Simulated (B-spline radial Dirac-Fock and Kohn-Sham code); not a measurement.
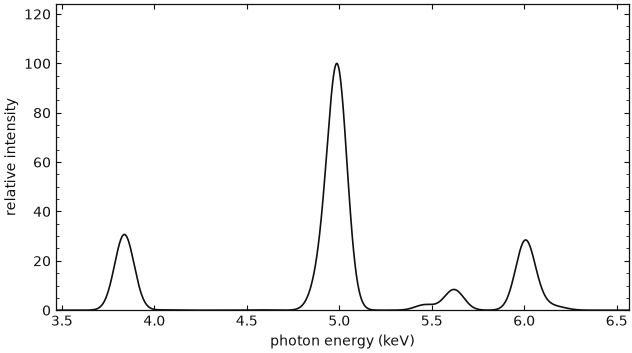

X-ray emission lines that fill an M3 (3p3/2) hole, broadened by a Gaussian of 120 eV full width, as by a silicon detector. Lines at much lower energy are not shown. Multiplet splitting by the open shell is left out. The figure is for neutral Db ([Rn] 5f14 6d3 7s2). Computed with a radial B-spline solver: independent-particle rates on relativistic LDA orbitals of the hole state (multipoles to L = 3), energies from Dirac–Fock ΔSCF. Widths ruled by Coster–Kronig decay come out up to twice the measured ones in this model.

### What multipole carries the M3-N7 line?

E2; it is forbidden as an electric dipole and holds 1.0 % of the emission.

### What are the natural width, lifetime and fluorescence yield of the M3 hole?

Width 13.4 eV, lifetime 0.0491 fs, fluorescence yield 0.0232.

### How far apart are M3-N5 (Mγ) and M3-N1, and what is their intensity ratio?

1.15 keV apart, with M3-N1 at 0.32 of the intensity of M3-N5.
